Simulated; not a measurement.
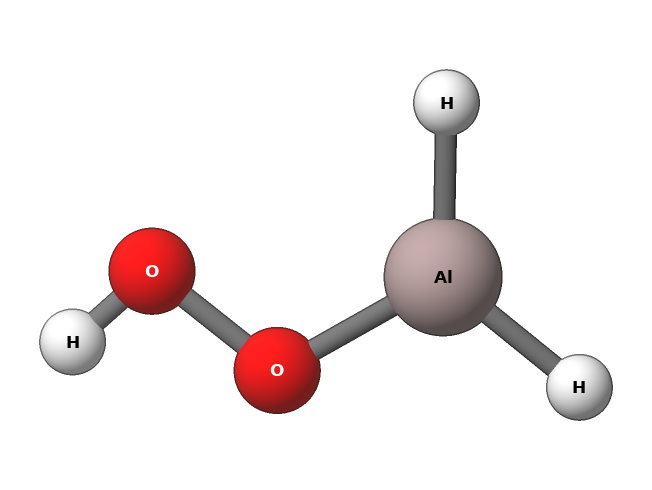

The picture shows a molecular structure as a ball-and-stick model. Every bond is drawn as one stick, whatever its order.

Computed geometry: PBE0-D4/def2-TZVP optimisation.

Q: Give the formula.

A: AlH₃O₂, 6 atoms: 1 aluminium, 3 hydrogen and 2 oxygen.

Q: How many sets of symmetry-equivalent atoms are there?

A: 6: 1 Al, 1 H, 1 H, 1 O, 1 O, 1 H.

Q: Give the symmetry (Schoenflies symbol).

A: Cs.

Q: Count the bonded pairs by element.

A: 2 Al–H, 1 O–O, 1 Al–O, 1 O–H. Sticks follow a distance rule.

Timing: the PBE0-D4/def2-TZVP relaxation behind this (6 atoms in its input) needed 63 s on 4 threads of Intel Xeon at 2.5 GHz. The host was shared with other jobs. The program was a development build.
